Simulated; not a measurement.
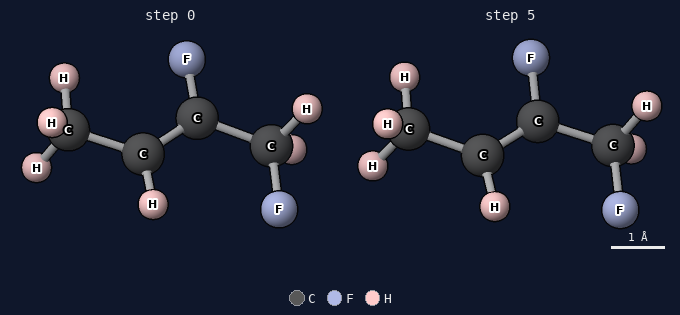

The structure of C$_{4}$H$_{6}$F$_{2}$ (coarse preliminary run) before (left) and after (right) a relaxation, at one scale.

Style: ball-and-stick. Shown at a tilt.

The start comes from a force field.

Method: RKS PBE-D4/def2-SVP.

Input
```yaml
crystal:
  periodic: [false, false, false]
  atoms:
    - {symbol: C, position_ang: [-0.454500, -1.772600, -0.763400]}
    - {symbol: C, position_ang: [0.261500, -0.544800, -0.294600]}
    - {symbol: C, position_ang: [-0.317500, 0.535800, 0.275700]}
    - {symbol: F, position_ang: [-1.554300, 0.565700, 0.453500]}
    - {symbol: C, position_ang: [0.487600, 1.716400, 0.754900]}
    - {symbol: F, position_ang: [1.824400, 1.610700, 0.552100]}
    - {symbol: H, position_ang: [-1.552000, -1.627100, -0.597700]}
    - {symbol: H, position_ang: [-0.304400, -1.846000, -1.855900]}
    - {symbol: H, position_ang: [-0.152600, -2.612000, -0.218200]}
    - {symbol: H, position_ang: [1.345500, -0.573500, -0.412500]}
    - {symbol: H, position_ang: [0.138600, 2.626200, 0.275600]}
    - {symbol: H, position_ang: [0.354800, 1.866000, 1.864300]}
basis:
  gaussian: {orbitals: def2-SVP}
hamiltonian: {xc: pbe, dispersion: d4}
relax: {f_tol: 0.03, max_steps: 200}
```

**What changed between the two?**

The largest moves after the best rigid fit, 0.090 Å, are those of F4 and H9. By element the largest moves are H 0.090 Å, F 0.089 Å, C 0.080 Å. Some distances before and after: C3–F4 1.250 → 1.357 Å, C1–H9 1.045 → 1.111 Å, C5–H11 1.086 → 1.116 Å, C5–F6 1.356 → 1.378 Å. Among the angles between lasting bonds that change: H8–C1–H9 115.0° → 106.3°, F4–C3–C5 117.7° → 110.7°, C2–C3–C5 122.1° → 127.1°. Over 5 geometry steps the energy falls by 11.4 kcal/mol. The largest force component goes from 5.7 to 0.022 eV/Å. The run took roughly 50 core-seconds on a shared host.
